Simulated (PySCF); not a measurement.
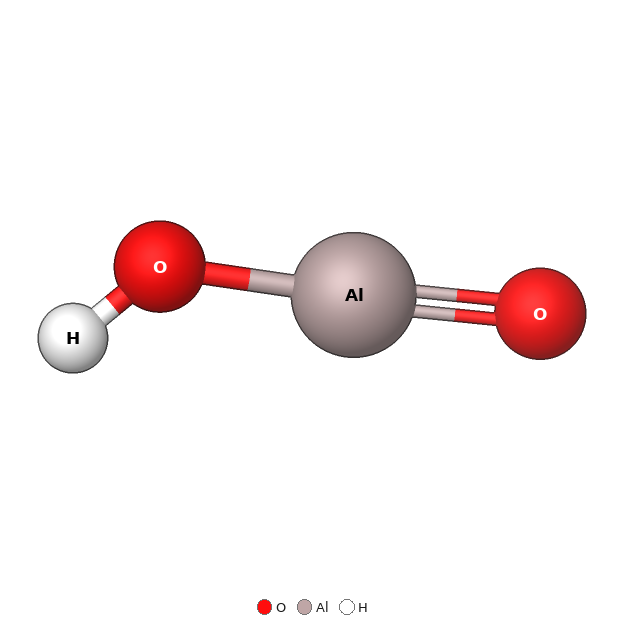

Computed geometry: PBE0-D4/def2-TZVP optimisation. No frequency run is at hand to confirm it as a minimum. Level of theory: RHF-CCSD(T), frozen core/def2-TZVPP, density fitting (PySCF 2.14.0).

Computed properties:

The species is AlHO2 (`[O]=[Al][OH]`).
- T1 diagnostic: 0.024

Timing: the CCSD(T)/def2-TZVPP run behind this (4 atoms in its input) took 16 s of wall time on 2 threads of AMD EPYC 9B45. The host was shared, so the time is rough.
